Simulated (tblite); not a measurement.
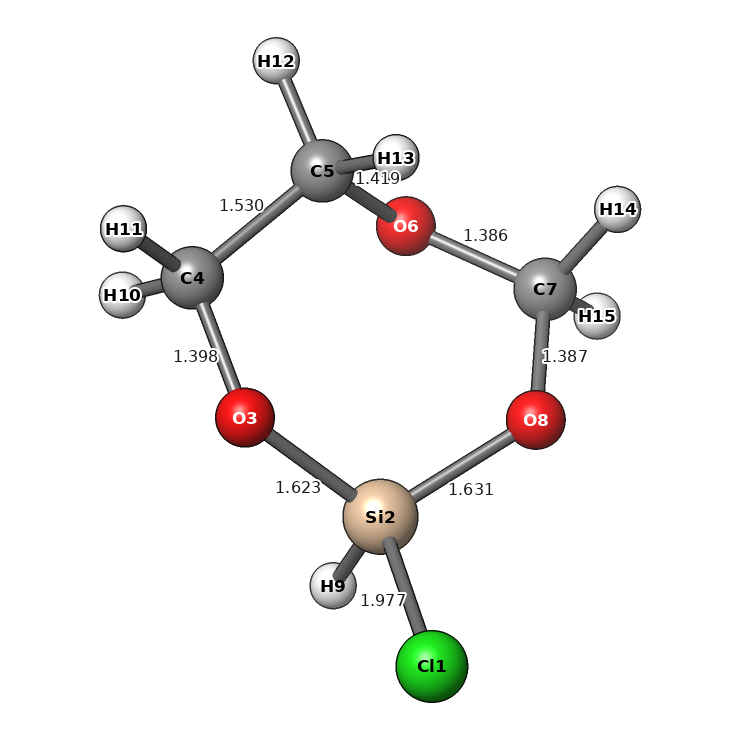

The numbers beside the sticks are distances in Å. Sticks don't show bond order. The geometry was computed by an optimisation with GFN2-xTB. A GFN2-xTB frequency run at this geometry shows a minimum.

> Assign a bond order to each marked bond.

Cl1–Si2 single; Si2–O3 single; Si2–O8 single; O3–C4 single; C4–C5 single; C5–O6 single; O6–C7 single; C7–O8 single.

> Write the SMILES.

Cl[Si@H]1OCCOCO1

The GFN2-xTB harmonic vibrations run behind this (15 atoms in its input) needed 0.98 s of wall time on one thread of Arm Neoverse N1, with a peak memory of 0.18 GiB. The host was shared with other jobs, which can slow a run.
